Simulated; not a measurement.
# Run report: C4H8, single-point calculation

The run: single-point calculation of C4H8. Method and program: RKS PBE/6-31G*.

The geometry comes from this level: PBE0-D4/def2-TZVP.

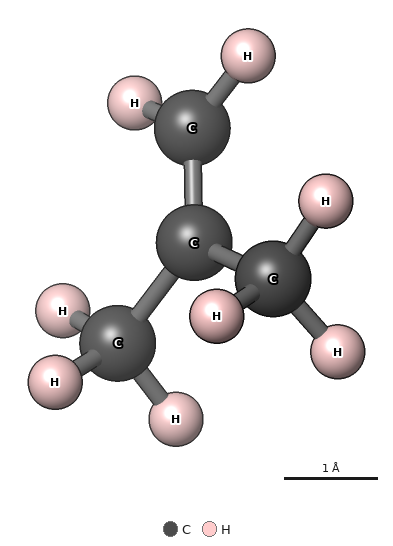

*The structure (ball-and-stick view, seen at a tilt).*

Bond lengths as drawn: C–C 1.33 to 1.50 Å and C–H 1.08 to 1.10 Å.

The input:
```yaml
crystal:
  periodic: [false, false, false]
  atoms:
    - {symbol: C, position_ang: [-0.575114, 1.411342, -0.251052]}
    - {symbol: C, position_ang: [-0.080085, 0.196963, -0.034983]}
    - {symbol: C, position_ang: [0.053977, -0.375310, 1.340418]}
    - {symbol: C, position_ang: [0.378722, -0.686194, -1.151557]}
    - {symbol: H, position_ang: [-0.666807, 1.814659, -1.253615]}
    - {symbol: H, position_ang: [-0.904812, 2.041637, 0.567627]}
    - {symbol: H, position_ang: [-0.512766, -1.308241, 1.430062]}
    - {symbol: H, position_ang: [-0.300391, 0.317367, 2.104597]}
    - {symbol: H, position_ang: [1.098335, -0.624165, 1.557215]}
    - {symbol: H, position_ang: [-0.183499, -1.626141, -1.159238]}
    - {symbol: H, position_ang: [0.259615, -0.206273, -2.123572]}
    - {symbol: H, position_ang: [1.432845, -0.955635, -1.025912]}
basis:
  gaussian: {orbitals: "6-31G*", fitting: {mean_field: cc-pVTZ-jkfit}}
hamiltonian: {xc: {name: PBE}}
outputs: {forces: true}
```

Command:
```bash
dft run in.yaml --threads 4 --pin off --events-out ev --progress --plain --max-ram 10444MiB
```

What the program printed:
```
Error: YAML parse error: error: line 19 column 1: unknown field `outputs`, expected one of crystal, accuracy, basis, kpoints, hamiltonian, magnetization, projection, total_charge, correlation, batch, efield, external_charges, scf, relax, neb, saddle, md, ramp, phonons, dielectric, real_time, elastic, magnetic_configurations, gw, evaluate, workflow, output, checkpoint, execution
  --> <input>:19:1
   |
17 |   gaussian: {orbitals: "6-31G*", fitting: {mean_field: cc-pVTZ-jk…
18 | hamiltonian: {xc: {name: PBE}}
19 | outputs: {forces: true}
   | ^ unknown field `outputs`, expected one of crystal, accuracy, basis, kpoints, hamiltonian, magnetization, projection, total_charge, correlation, batch, efield, external_charges, scf, relax, neb, saddle, md, ramp, phonons, dielectric, real_time, elastic, magnetic_configurations, gw, evaluate, workflow, output, checkpoint, execution
```

Outcome:

```tsv
quantity	value
outcome	refused by the program
hardware	4 threads of Arm Neoverse V1, 23 GiB of memory available, shared host
```

What went wrong:

The input was spoiled on purpose: key. The program refused the input: “YAML parse error: error: line 19 column 1: unknown field `outputs`, expected one of crystal, accuracy, basis, kpoints, hamiltonian, magnetization, projection, total_charge, correlation, batch, efield, external_charges, scf, relax, neb, saddle, md, ramp, phonons, dielectric, real_time, elastic, magnetic_configurations, …”

The run behind this (12 atoms in its input) lasted 0.05 s of wall time on 4 threads of Arm Neoverse V1. The machine was shared, so the time is rough. The program was a development build.
